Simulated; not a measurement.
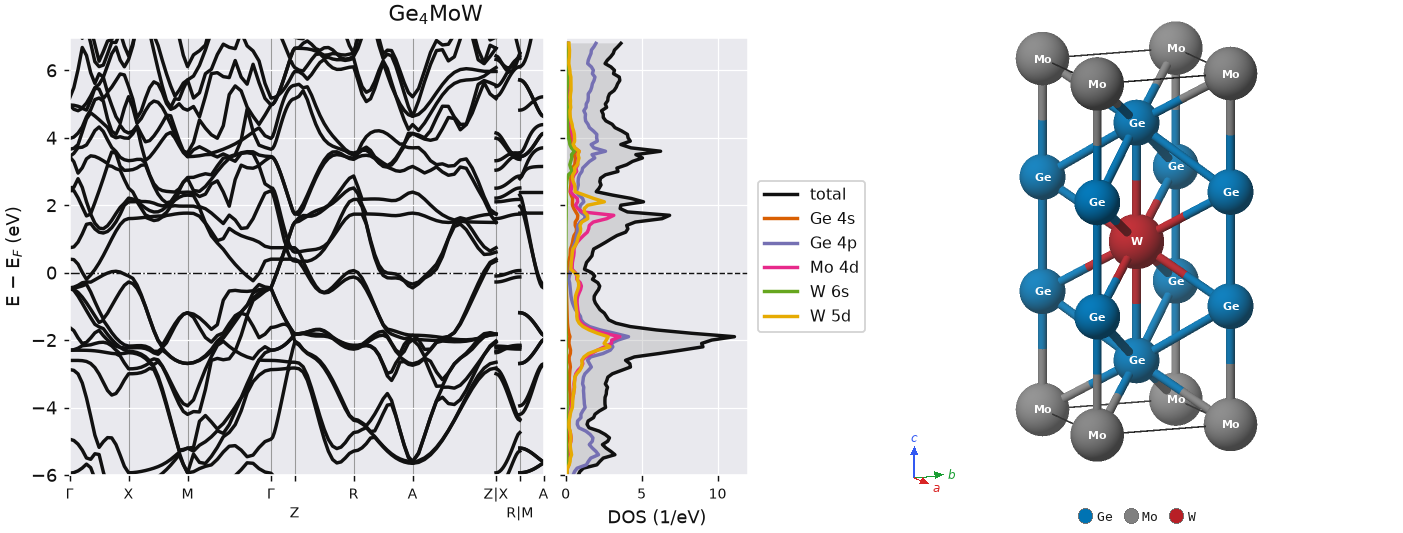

Band structure and density of states, beside the structure. Energies are counted from the Fermi level. The partial curves are projected on Löwdin-orthogonalised atomic shells.

The material is Ge4MoW, space group P4/mmm, 6 atoms in the cell.

Method: DFT LDA, scalar-relativistic, plane waves, PAW, no spin polarisation, 12×12×6 k mesh, Gaussian smearing of 0.1 eV.

**Metal, semiconductor or insulator?**

A metal: 4 bands cross the Fermi level along this path.

**Where is the centre of the Mo 4d band?**

Over the range shown, the centre of the Mo 4d weight lies 0.1 eV below the Fermi level, and about 55 % of the shell is filled.

**Which levels at M lie nearest to the Fermi level?**

At M the nearest levels lie 1.19 eV below and 1.76 eV above the Fermi level.

**What is the density of states at the Fermi level?**

The density of states at the Fermi level is about 1.6 per eV and cell (mean within 0.25 eV), or 0.26 per atom.

The structure is an invented one, so it need not be a known or stable phase. The cell is at −10 GPa in this functional. Spin-orbit coupling is left out, which matters for W.

A run of the LDA single point behind this (6 atoms in its input) took 34 s (wall time) on 4 threads of Arm Neoverse V1, with a peak memory of 0.9 GiB. Command: `dft run input.yaml --threads 4 --pin off --max-ram 8192MiB --backend cpu --events-out ev --progress --plain --runs-dir out`. The host was shared, and the program was a development build.
